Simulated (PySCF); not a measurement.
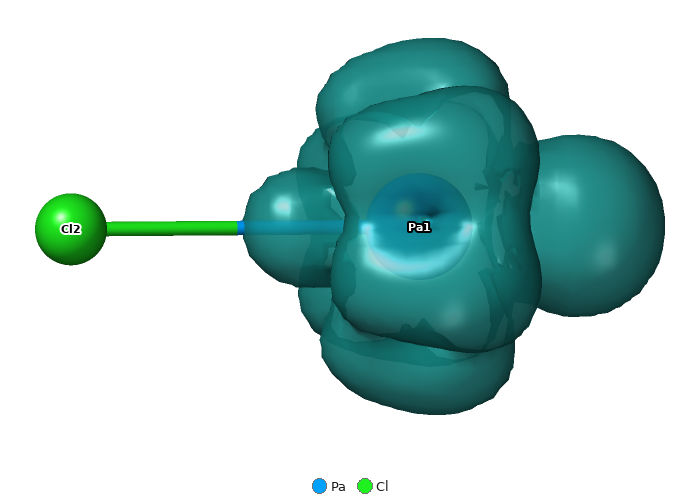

*PaCl (triplet). Isosurfaces of the spin density (α minus β) at +0.04 (teal) and −0.04 e/Å³ (pink), seen from one side.*

Level of theory: PySCF, PBE0/ANO-RCC-VDZP, spin-free X2C-1e, Gaussian nucleus, at a bond length of 2.528 Å.

```yaml
atoms:
  - { symbol: Pa, position_ang: [0.0000, 0.0000, -0.3323] }
  - { symbol: Cl, position_ang: [0.0000, 0.0000, 2.1957] }
```

Which atoms carry the spin?

Answer. The unpaired spin (2 electrons) lies mostly on Pa1 (about 2.0), in electrons by Hirshfeld's partition.
